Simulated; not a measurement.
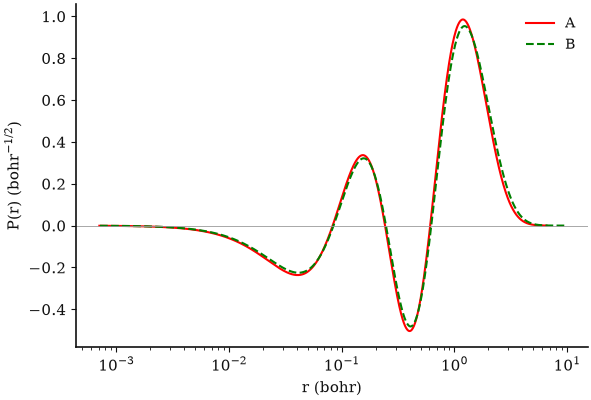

Two nuclei with the same 68 electrons, [Xe] 4f14, were computed: Lu³⁺; Yb²⁺. Computed with the in-house radial solver: scalar-relativistic Kohn-Sham, LB94 model potential, spin-polarised, spherical densities, finite nucleus.

The plot shows P(r) = r R(r) of the 5p down orbital in both runs (large components where relativistic).

### Assign A and B.

A is Lu³⁺ (⟨r⟩ = 1.37 bohr, eigenvalue −66.4 eV); B is Yb²⁺ (⟨r⟩ = 1.44 bohr, eigenvalue −49.7 eV). The larger nuclear charge pulls the orbital in.

Timing: of two timed runs behind this, the shorter needed 12 s of wall time and the longer 14 s, on one thread (processor not recorded).
